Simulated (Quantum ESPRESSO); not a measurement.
**Strain and the band edges of CdSiN2 (invented, alpha-NaFeO2 type)**

Wanted: volume and shear deformation potentials of CdSiN2 (invented, alpha-NaFeO2 type), with elastic constants from the same runs. The cell was relaxed beforehand at this level; its volume lies 5.6 % over that of the starting entry.

Method: DFT PBE, scalar-relativistic, plane waves, GBRV ultrasoft pseudopotentials, in Quantum ESPRESSO 7.5.

### 1. Set-up

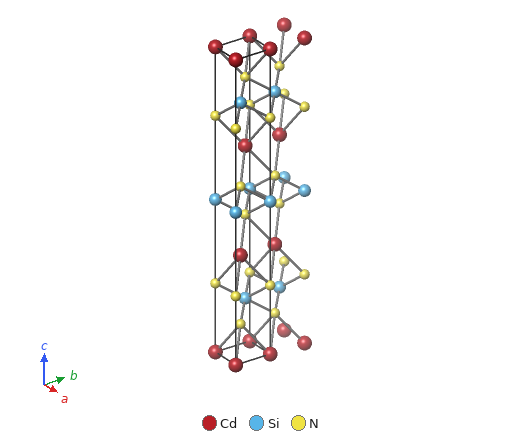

Start, viewed slightly off an axis; cadmium red, silicon blue, nitrogen yellow. 1×2×1 cells are drawn. This picture shows the conventional cell, with its axes. Bonds to atoms that aren't drawn are left out. Some periodic images of atoms are drawn too.

### 2. Ground state

The self-consistent density of the unstrained cell, on which its band runs build.

Contents of scf.in:

```
&CONTROL
  calculation = 'scf'
  prefix      = 'x'
  outdir      = './tmp'
  pseudo_dir  = './pseudo'
  tprnfor     = .true.
  tstress     = .true.
/
&SYSTEM
  ibrav       = 0
  nat         = 4
  ntyp        = 3
  ecutwfc     = 45.0
  ecutrho     = 270.0
  occupations = 'fixed'
  nbnd        = 15
/
&ELECTRONS
  conv_thr         = 1.0d-12
  mixing_beta      = 0.7
  electron_maxstep = 100
/
ATOMIC_SPECIES
 Cd    112.4140  Cd.upf
 Si     28.0850  Si.upf
 N      14.0070  N.upf
CELL_PARAMETERS angstrom
     1.461696236    0.843910716    5.552166746
    -1.461696236    0.843910716    5.552166746
     0.000000000   -1.687821430    5.552166746
ATOMIC_POSITIONS crystal
 Cd     0.000000000   0.000000000   0.000000000
 Si     0.500000000   0.500000000   0.500000000
 N      0.225328850   0.225328850   0.225328850
 N      0.774671150   0.774671150   0.774671150
K_POINTS automatic
 12 12 12 0 0 0
```

The run is started by

```console
$ OMP_NUM_THREADS=1 mpirun -n 4 pw.x -nk 4 -in scf.in > scf.out
```

Output:

```text
Program PWSCF v.7.5

     This program is part of the open-source Quantum ESPRESSO suite
     for quantum simulation of materials; please cite
         "P. Giannozzi et al., J. Phys.:Condens. Matter 21 395502 (2009);
         "P. Giannozzi et al., J. Phys.:Condens. Matter 29 465901 (2017);
         "P. Giannozzi et al., J. Chem. Phys. 152 154105 (2020);
     in publications or presentations arising from this work. More details at

     Message from routine setup:
[...]
Computing stress (Cartesian axis) and pressure

     negative rho (up, down):  2.288E-02 0.000E+00
          total   stress  (Ry/bohr**3)                   (kbar)     P=        2.67
   0.00000975  -0.00000000   0.00000000            1.43       -0.00        0.00
  -0.00000000   0.00000975  -0.00000000           -0.00        1.43       -0.00
   0.00000000  -0.00000000   0.00003499            0.00       -0.00        5.15

     Writing all to output data dir ./tmp/x.save/ :
     XML data file, charge density, pseudopotentials, collected wavefunctions

   JOB DONE.
[key lines of the parts left out:]
!    total energy              =    -164.62449121 Ry
convergence has been achieved in  14 iterations
```

Wall time 69 s (4 MPI ranks of Arm Neoverse V2, shared host); peak memory 0.11 GiB.

This step gave:

```
free energy                  : -2239.8303 eV
energy per atom              : -559.9576 eV
volume per atom              : 10.27 Å³
pressure                     : 0.2670 GPa
gap on the ground-state mesh : 0.9717 eV
```

At this level the gap is 0.97 eV on the k-mesh of the self-consistent run, which can miss the band edges.

### 3. Curvature at the band edges

The curvature is taken from levels at small steps around each extremum, in 13 directions and at two step lengths.

Contents of bands.in:

```
&CONTROL
  verbosity = 'high'
  calculation = 'bands'
  prefix      = 'x'
  outdir      = './tmp'
  pseudo_dir  = './pseudo'
/
&SYSTEM
  nbnd = 23
  ibrav       = 0
  nat         = 4
  ntyp        = 3
  ecutwfc     = 45.0
  ecutrho     = 270.0
  occupations = 'fixed'
/
&ELECTRONS
  diago_full_acc = .true.
  diago_thr_init = 1.0d-9
  conv_thr         = 1.0d-12
  mixing_beta      = 0.7
  electron_maxstep = 100
/
ATOMIC_SPECIES
 Cd    112.4140  Cd.upf
 Si     28.0850  Si.upf
 N      14.0070  N.upf
CELL_PARAMETERS angstrom
     1.461696236    0.843910716    5.552166746
    -1.461696236    0.843910716    5.552166746
     0.000000000   -1.687821430    5.552166746
ATOMIC_POSITIONS crystal
 Cd     0.000000000   0.000000000   0.000000000
 Si     0.500000000   0.500000000   0.500000000
 N      0.225328850   0.225328850   0.225328850
 N      0.774671150   0.774671150   0.774671150
K_POINTS crystal
 212
   0.000000000  0.000000000  0.000000000 1
   0.001861089 -0.001861089  0.000000000 1
   0.001074500  0.001074500 -0.002149001 1
   0.007069238  0.007069238  0.007069238 1
   0.002075776 -0.000556202 -0.001519573 1
   0.000556202 -0.002075776  0.001519573 1
   0.006314695  0.003682717  0.004998706 1
  -0.003682717 -0.006314695 -0.004998706 1
      [... 204 more points cut here ...]
```

The run is started by

```console
$ OMP_NUM_THREADS=1 mpirun -n 4 pw.x -nk 4 -in bands.in > bands.out
```

Output:

```text
[banner, memory and clock lines left out]
Program PWSCF v.7.5

     Atomic positions and unit cell read from directory:
     ./tmp/x.save/

     Message from routine setup:
     using ibrav=0 with symmetry is DISCOURAGED, use correct ibrav instead

     G-vector sticks info

     bravais-lattice index     =            0
     lattice parameter (alat)  =      10.9662  a.u.
     unit-cell volume          =     277.3090 (a.u.)^3
     number of atoms/cell      =            4
     number of atomic types    =            3
     number of electrons       =        26.00
[...]
k =-0.0000 0.0074-0.0000 (  1397 PWs)   bands (ev):

[...]
21.9316  21.9317  23.9764  25.9091  25.9103  27.7738  29.4646

          k =-0.0000 0.0000 0.0074 (  1397 PWs)   bands (ev):

[...]
21.9314  21.9314  23.9771  25.9098  25.9098  27.7737  29.4639

     [... levels at further points cut ...]
          k = 0.0427 1.8751 0.1328 (  1404 PWs)   bands (ev):

    -4.4984  -1.5582   3.6004   3.9690   4.3278   4.3669   4.7722   7.2140
     8.1297   9.5533  10.3595  10.9321  12.2782  15.7714  19.1104  19.6868
    21.2129  23.0827  23.6388  24.3792  26.4384  26.7597  28.0205

     XML data file, pseudopotentials, collected wavefunctions
```

The job ended after 67 s (4 MPI ranks; peak memory 0.08 GiB; 4.5 min of CPU time).

Numbers from this step:

```
gap                             : 0.9333 eV
least direct gap at the extrema : 1.665 eV
```

Principal masses from central differences at 0.008 and 0.03 1/Å; none where several bands meet, where no mass tensor could be fitted or where the gap at the point is too small for a parabola; 0.04 and 0.08 1/Å away from Γ, extrapolated to zero step, since the plane-wave count jumps with k. Band extrema:

| band | point | k1 | k2 | k3 | valleys in the zone | degeneracy | E - E_VBM (eV) | direct gap there (eV) | m1 (m_e) | m2 (m_e) | m3 (m_e) | DOS mass of one valley (m_e) | conductivity mass (m_e) | non-parabolicity (1/eV) |
| --- | --- | --- | --- | --- | --- | --- | --- | --- | --- | --- | --- | --- | --- | --- |
| conduction | Γ | 0 | 0 | 0 | 1 | 1 | 0.9333 | 1.665 | 0.126 | 0.267 | 0.267 | 0.207 | 0.194 | - |
| conduction | (-0.01,0.38,0.38) | -0.0133 | 0.3791 | 0.3791 | 6 | 1 | 1.685 | 2.29 | 0.34 | 0.398 | 0.693 | 0.454 | 0.435 | - |
| valence | Γ-S_0 0.59 | -0.0015 | 0.199 | -0.2008 | 6 | 1 | 0 | 2.839 | 0.324 | 0.996 | 1.47 | 0.78 | 0.629 | - |
| valence | (-0.55,-0.55,-0.39) | 0.4467 | 0.4467 | -0.3899 | 6 | 1 | -0.4098 | 3.537 | 0.337 | 1.76 | 4.51 | 1.39 | 0.798 | - |

The refined gap is 0.933 eV, 38 meV under the value on the ground-state mesh, which misses an extremum.

### 4. Ground state of the strained cell: uniform, +1 %

Uniform scaling of the cell gives the volume potentials and the stiffness against it.

The cell differs from the one that the last finished run ended in (a 5.803 → 5.861 Å, b 5.803 → 5.861 Å, c 5.803 → 5.861 Å).

Contents of relax.in:

```
&CONTROL
  calculation   = 'relax'
  prefix        = 'x'
  outdir        = './tmp'
  pseudo_dir    = './pseudo'
  tprnfor       = .true.
  tstress       = .true.
  forc_conv_thr = 1.5d-04
  etot_conv_thr = 1.0d-06
  nstep         = 40
/
&SYSTEM
  ibrav       = 0
  nat         = 4
  ntyp        = 3
  ecutwfc     = 45.0
  ecutrho     = 270.0
  occupations = 'fixed'
  nbnd        = 15
/
&ELECTRONS
  conv_thr         = 1.0d-10
  mixing_beta      = 0.7
  electron_maxstep = 100
/
&IONS
/
ATOMIC_SPECIES
 Cd    112.4140  Cd.upf
 Si     28.0850  Si.upf
 N      14.0070  N.upf
CELL_PARAMETERS angstrom
     1.476313198    0.852349823    5.607688413
    -1.476313198    0.852349823    5.607688413
     0.000000000   -1.704699645    5.607688414
ATOMIC_POSITIONS crystal
 Cd     0.000000000   0.000000000   0.000000000
 Si     0.500000000   0.500000000   0.500000000
 N      0.225328850   0.225328850   0.225328850
 N      0.774671150   0.774671150   0.774671150
K_POINTS automatic
 9 9 9 0 0 0
```

The run is started by

```console
$ OMP_NUM_THREADS=1 mpirun -n 4 pw.x -nk 4 -in relax.in > relax.out
```

Output:

```text
[banner, memory and clock lines left out]
Program PWSCF v.7.5

     Message from routine setup:
     using ibrav=0 with symmetry is DISCOURAGED, use correct ibrav instead

     G-vector sticks info

     bravais-lattice index     =            0
     lattice parameter (alat)  =      11.0758  a.u.
     unit-cell volume          =     285.7118 (a.u.)^3
     number of atoms/cell      =            4
     number of atomic types    =            3
     number of electrons       =        26.00
[...]
bfgs converged in   5 scf cycles and   4 bfgs steps
     (criteria: energy <  1.0E-06 Ry, force <  1.5E-04 Ry/Bohr)

     End of BFGS Geometry Optimization

     Final energy             =    -164.6230385703 Ry

     File ./tmp/x.bfgs deleted, as requested
Begin final coordinates

ATOMIC_POSITIONS (crystal)
[...]
N                0.2248357023        0.2248357023        0.2248357023
N                0.7751642977        0.7751642977        0.7751642977
End final coordinates

     XML data file, charge density, pseudopotentials, collected wavefunctions
[key lines of the parts left out:]
!    total energy              =    -164.62303857 Ry
convergence has been achieved in   3 iterations
```

Run time: 84 s. Hardware: 4 MPI ranks; peak memory 0.18 GiB.

Relaxation path:

| step | energy less that of the first step (eV) | largest force (eV/Å) |
| --- | --- | --- |
| 1 | 0.0000 | 0.1677 |
| 2 | -0.0009 | 0.0980 |
| 3 | -0.0014 | 0.0212 |
| 4 | -0.0014 | 0.0000 |
| 5 | -0.0014 | 0.0000 |

The relaxed structure:

```cif
data_structure
_symmetry_space_group_name_H-M 'P 1'
_symmetry_Int_Tables_number 1
_cell_length_a 5.8611
_cell_length_b 5.8611
_cell_length_c 5.8611
_cell_angle_alpha 29.178
_cell_angle_beta 29.178
_cell_angle_gamma 29.178
_cell_volume 42.34
loop_
_atom_site_label
_atom_site_type_symbol
_atom_site_fract_x
_atom_site_fract_y
_atom_site_fract_z
_atom_site_occupancy
Cd1 Cd 0.00000 0.00000 0.00000 1
Si2 Si 0.50000 0.50000 0.50000 1
N3 N 0.22484 0.22484 0.22484 1
N4 N 0.77516 0.77516 0.77516 1
```

The relaxation ends 0.3 meV an atom lower, with a largest force of 2.0e-5 eV/Å.

### 5. Strained cell: uniform, +1 %

The levels at the band extrema in this cell.

Contents of bands.in:

```
&CONTROL
  verbosity = 'high'
  calculation   = 'bands'
  prefix        = 'x'
  outdir        = './tmp'
  pseudo_dir    = './pseudo'
/
&SYSTEM
  nbnd = 20
  ibrav       = 0
  nat         = 4
  ntyp        = 3
  ecutwfc     = 45.0
  ecutrho     = 270.0
  occupations = 'fixed'
/
&ELECTRONS
  diago_full_acc = .true.
  diago_thr_init = 1.0d-9
  conv_thr         = 1.0d-10
  mixing_beta      = 0.7
  electron_maxstep = 100
/
ATOMIC_SPECIES
 Cd    112.4140  Cd.upf
 Si     28.0850  Si.upf
 N      14.0070  N.upf
CELL_PARAMETERS angstrom
     1.476313198    0.852349823    5.607688413
    -1.476313198    0.852349823    5.607688413
     0.000000000   -1.704699645    5.607688414
ATOMIC_POSITIONS crystal
 Cd     0.000000000   0.000000000   0.000000000
 Si     0.500000000   0.500000000   0.500000000
 N      0.224835702   0.224835702   0.224835702
 N      0.775164298   0.775164298   0.775164298
K_POINTS crystal
 7
   0.000000000  0.000000000  0.000000000 1
   0.001500431 -0.198954143  0.200845357 1
   0.001500431  0.200845357 -0.198954143 1
  -0.198954143  0.001500431  0.200845357 1
   0.200845357  0.001500431 -0.198954143 1
  -0.198954143  0.200845357  0.001500431 1
   0.200845357 -0.198954143  0.001500431 1
```

The run is started by

```console
$ OMP_NUM_THREADS=1 mpirun -n 4 pw.x -nk 4 -in bands.in > bands.out
```

Output:

```text
[banner, memory and clock lines left out]
Program PWSCF v.7.5

     Atomic positions and unit cell read from directory:
     ./tmp/x.save/

     Message from routine setup:
     using ibrav=0 with symmetry is DISCOURAGED, use correct ibrav instead

     G-vector sticks info

     bravais-lattice index     =            0
     lattice parameter (alat)  =      11.0758  a.u.
     unit-cell volume          =     285.7118 (a.u.)^3
     number of atoms/cell      =            4
     number of atomic types    =            3
     number of electrons       =        26.00
[...]
20.7559  21.8108  22.2944  23.5276

          k =-0.3957 0.6879 0.0012 (  1452 PWs)   bands (ev):

[...]
20.7559  21.8108  22.2944  23.5276

          k =-0.3979-0.6867 0.0012 (  1452 PWs)   bands (ev):

[...]
20.7559  21.8108  22.2944  23.5276

     [... levels at further points cut ...]
          k = 0.7936-0.0013 0.0012 (  1452 PWs)   bands (ev):

    -3.5369  -1.1971   3.2791   3.5917   3.8627   3.9859   4.3954   6.3960
     6.4558   6.7469   9.2803   9.9746  12.2134  14.8956  18.6921  20.0540
    20.7559  21.8108  22.2944  23.5276

     XML data file, pseudopotentials, collected wavefunctions
```

The job ended after 3.4 s (4 MPI ranks; peak memory 0.18 GiB).

From the highest filled level of the list; bands 1 to 13 are filled. Levels at the listed points:

| k1 | k2 | k3 | band 11 (eV) | band 12 (eV) | band 13 (eV) | band 14 (eV) | band 15 (eV) | band 16 (eV) |
| --- | --- | --- | --- | --- | --- | --- | --- | --- |
| 0 | 0 | 0 | -1.274 | -0.73 | -0.73 | 0.7004 | 5.292 | 6.349 |
| 0.0015 | -0.199 | 0.2008 | -2.933 | -2.239 | 0 | 2.682 | 6.479 | 7.841 |
| 0.0015 | 0.2008 | -0.199 | -2.933 | -2.239 | 0 | 2.682 | 6.479 | 7.841 |
| -0.199 | 0.0015 | 0.2008 | -2.933 | -2.239 | 0 | 2.682 | 6.479 | 7.841 |
| 0.2008 | 0.0015 | -0.199 | -2.933 | -2.239 | 0 | 2.682 | 6.479 | 7.841 |
| -0.199 | 0.2008 | 0.0015 | -2.933 | -2.239 | 0 | 2.682 | 6.479 | 7.841 |
| 0.2008 | -0.199 | 0.0015 | -2.933 | -2.239 | 0 | 2.682 | 6.479 | 7.841 |

### 6. Ground state of the strained cell: uniform, -1 %

The same strain reversed: the difference of the two runs gives the linear term.

The cell differs from the one that the last finished run ended in (a 5.861 → 5.745 Å, b 5.861 → 5.745 Å, c 5.861 → 5.745 Å).

Edit relax.in of step 4 so:

```diff
@@ -32,5 +32,5 @@
 CELL_PARAMETERS angstrom
-     1.476313198    0.852349823    5.607688413
-    -1.476313198    0.852349823    5.607688413
-     0.000000000   -1.704699645    5.607688414
+     1.447079274    0.835471609    5.496645078
+    -1.447079274    0.835471609    5.496645078
+     0.000000000   -1.670943216    5.496645079
 ATOMIC_POSITIONS crystal
```

The run is started by

```console
$ OMP_NUM_THREADS=1 mpirun -n 4 pw.x -nk 4 -in relax.in > relax.out
```

Output:

```text
[banner, memory and clock lines left out]
Program PWSCF v.7.5

     Message from routine setup:
     using ibrav=0 with symmetry is DISCOURAGED, use correct ibrav instead

     G-vector sticks info

     bravais-lattice index     =            0
     lattice parameter (alat)  =      10.8565  a.u.
     unit-cell volume          =     269.0727 (a.u.)^3
     number of atoms/cell      =            4
     number of atomic types    =            3
     number of electrons       =        26.00
[...]
bfgs converged in   4 scf cycles and   3 bfgs steps
     (criteria: energy <  1.0E-06 Ry, force <  1.5E-04 Ry/Bohr)

     End of BFGS Geometry Optimization

     Final energy             =    -164.6225406793 Ry

     File ./tmp/x.bfgs deleted, as requested
Begin final coordinates

ATOMIC_POSITIONS (crystal)
[...]
N                0.2257935079        0.2257935079        0.2257935079
N                0.7742064921        0.7742064921        0.7742064921
End final coordinates

     XML data file, charge density, pseudopotentials, collected wavefunctions
[key lines of the parts left out:]
!    total energy              =    -164.62254068 Ry
convergence has been achieved in   3 iterations
```

Run time: 71 s. Hardware: 4 MPI ranks; peak memory 0.18 GiB; 4.7 min of CPU time.

Step by step:

| step | energy less that of the first step (eV) | largest force (eV/Å) |
| --- | --- | --- |
| 1 | 0.0000 | 0.1829 |
| 2 | -0.0010 | 0.0930 |
| 3 | -0.0014 | 0.0002 |
| 4 | -0.0014 | 0.0001 |

Final coordinates:

```xyz
4
Lattice="1.4471 0.8355 5.4966 -1.4471 0.8355 5.4966 0.0000 -1.6709 5.4966" Properties=species:S:1:pos:R:3 pbc="T T T"
Cd    0.0000    0.0000    0.0000
Si    0.0000    0.0000    8.2450
N     0.0000    0.0000    3.7233
N     0.0000    0.0000   12.7666
```

The relaxation ends 0.4 meV an atom lower, with a largest force of 1.1e-4 eV/Å.

### 7. Strained cell: uniform, -1 %

Edit bands.in of step 5 so:

```diff
@@ -28,5 +28,5 @@
 CELL_PARAMETERS angstrom
-     1.476313198    0.852349823    5.607688413
-    -1.476313198    0.852349823    5.607688413
-     0.000000000   -1.704699645    5.607688414
+     1.447079274    0.835471609    5.496645078
+    -1.447079274    0.835471609    5.496645078
+     0.000000000   -1.670943216    5.496645079
 ATOMIC_POSITIONS crystal
@@ -34,4 +34,4 @@
  Si     0.500000000   0.500000000   0.500000000
- N      0.224835702   0.224835702   0.224835702
- N      0.775164298   0.775164298   0.775164298
+ N      0.225793508   0.225793508   0.225793508
+ N      0.774206492   0.774206492   0.774206492
 K_POINTS crystal
```

The run is started by

```console
$ OMP_NUM_THREADS=1 mpirun -n 4 pw.x -nk 4 -in bands.in > bands.out
```

Output:

```text
[banner, memory and clock lines left out]
Program PWSCF v.7.5

     Atomic positions and unit cell read from directory:
     ./tmp/x.save/

     Message from routine setup:
     using ibrav=0 with symmetry is DISCOURAGED, use correct ibrav instead

     G-vector sticks info

     bravais-lattice index     =            0
     lattice parameter (alat)  =      10.8565  a.u.
     unit-cell volume          =     269.0727 (a.u.)^3
     number of atoms/cell      =            4
     number of atomic types    =            3
     number of electrons       =        26.00
[...]
22.3245  23.1984  23.8157  24.8047

          k =-0.3957 0.6879 0.0012 (  1376 PWs)   bands (ev):

[...]
22.3245  23.1984  23.8157  24.8047

          k =-0.3979-0.6867 0.0012 (  1376 PWs)   bands (ev):

[...]
22.3245  23.1984  23.8157  24.8047

     [... levels at further points cut ...]
          k = 0.7936-0.0013 0.0012 (  1376 PWs)   bands (ev):

    -2.9074  -0.4591   4.1314   4.4496   4.7711   4.9523   5.3999   7.1912
     7.4276   7.5043  10.1824  10.8701  13.2542  16.2524  20.2058  21.5337
    22.3245  23.1984  23.8157  24.8047

     XML data file, pseudopotentials, collected wavefunctions
```

The job ended after 3.4 s (4 MPI ranks; peak memory 0.18 GiB).

From the highest filled level of the list; bands 1 to 13 are filled. Levels at the listed points:

| k1 | k2 | k3 | band 11 (eV) | band 12 (eV) | band 13 (eV) | band 14 (eV) | band 15 (eV) | band 16 (eV) |
| --- | --- | --- | --- | --- | --- | --- | --- | --- |
| 0 | 0 | 0 | -1.311 | -0.7387 | -0.7387 | 1.173 | 5.596 | 6.994 |
| 0.0015 | -0.199 | 0.2008 | -3.072 | -2.384 | 0 | 2.998 | 6.952 | 8.28 |
| 0.0015 | 0.2008 | -0.199 | -3.072 | -2.384 | 0 | 2.998 | 6.952 | 8.28 |
| -0.199 | 0.0015 | 0.2008 | -3.072 | -2.384 | 0 | 2.998 | 6.952 | 8.28 |
| 0.2008 | 0.0015 | -0.199 | -3.072 | -2.384 | 0 | 2.998 | 6.952 | 8.28 |
| -0.199 | 0.2008 | 0.0015 | -3.072 | -2.384 | 0 | 2.998 | 6.952 | 8.28 |
| 0.2008 | -0.199 | 0.0015 | -3.072 | -2.384 | 0 | 2.998 | 6.952 | 8.28 |

(Part 1 of 3 ends here.)

[Launcher and loader lines and one remark on files are left out of these logs.]

[Logs are printed without paths, hosts, clocks, repeated set-up lines and the standing remarks that a program may print on its own settings, such as how far it seeks lower states.]

[Hosts, paths, dates, database ids (printed as entryN), source tags and the programs' standing remarks are cut or masked in the printed files.]
